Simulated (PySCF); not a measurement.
ClH7O3Si4 (SMILES [SiH3]O[Si]1(Cl)O[SiH2][SiH2]O1)

```xyz
15

Si   -2.9020   -0.2185   -0.9287
O    -1.4402   -0.6811   -0.3776
Si   -0.3031   -0.5033    0.7309
Cl   -0.9151   -1.1326    2.5021
O     1.0048   -1.3234    0.2536
Si    2.4900   -0.6301    0.0319
Si    1.7523    1.5118    0.5492
O     0.1927    1.0353    0.8350
H    -3.8802   -0.5337    0.1105
H    -3.0315   -1.0371   -2.1292
H    -2.8553    1.2166   -1.2011
H     3.3295   -1.3557    0.9891
H     2.8128   -0.9810   -1.3526
H     2.1439    2.1282    1.8193
H     1.5969    2.5128   -0.5091
```

Geometry: GFN2-xTB.

Theory: PySCF 2.14.0, CAM-B3LYP/def2-SVPD, SCF density, gas phase.

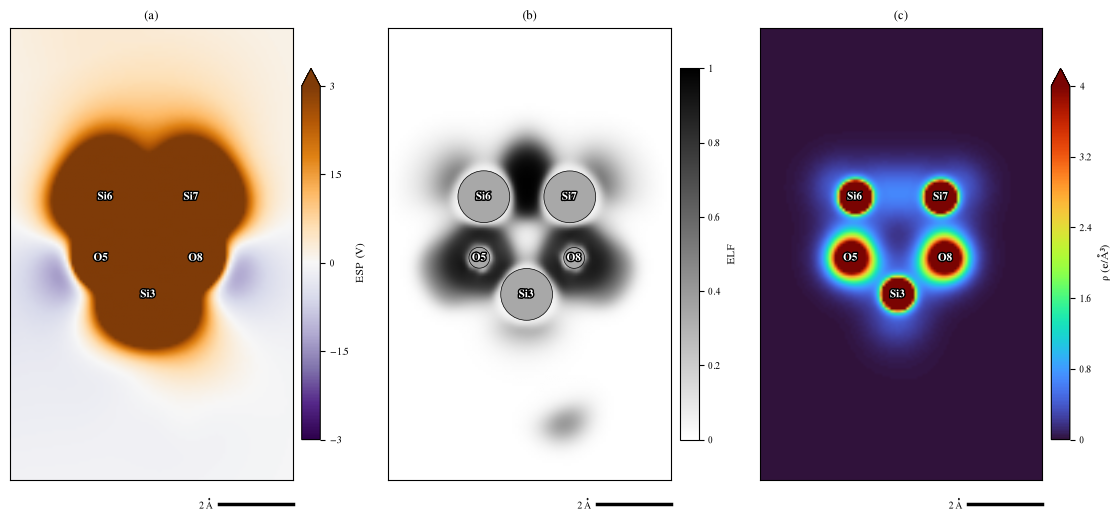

Figure 1. (a) electrostatic potential; (b) ELF; (c) total electron density on the plane of atoms Si3, O5 and Si6. Grey discs cover the atomic cores in the ELF map.

**Read the bonding off the picture.**

- Atoms in the plane: Si and O.
- Si–O (1.62 Å): the density is about 1.2 e/Å³ at the midpoint; the ELF peaks at about 0.85 between the atoms: a polar covalent bond.
- Si–Si (2.32 Å): ρ at the midpoint is about 0.67 e/Å³; the ELF peaks at about 1 between the atoms (a shared electron pair).
- Si–O (1.65 Å): ρ at the midpoint is about 1.1 e/Å³; the ELF peaks at about 0.85 between the atoms, as expected for a polar covalent bond.
- The ELF also peaks beside O5 and O8, away from the bonds: lone-pair regions.
- In this plane, outside the dense part of the molecule, the potential is most negative (−1.3 V) near O5.

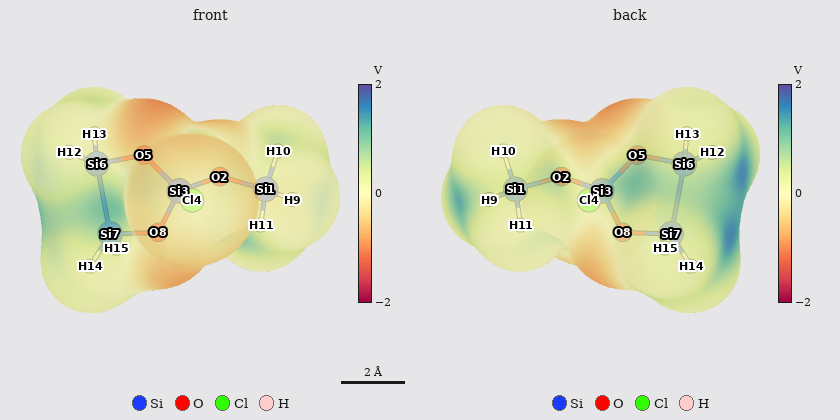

Figure 2. The electrostatic potential painted on the density surface at 0.001 e/bohr³, seen from the front and from behind; the colour scale runs from red (negative) to blue (positive).

**Which sites attract a positive test charge, and which a negative one?**

A positive charge is drawn to the negative regions and a negative charge to the positive ones. The most negative region (about −0.9 V) lies over O5, the most positive (about +1.6 V) over Si6 and Si7.

The TDDFT CAM-B3LYP/def2-SVPD run behind this (15 atoms in its input) needed 2.7 min on one thread of Arm Neoverse N1, with a peak memory of 1.2 GiB. The host was shared, so the time is rough.
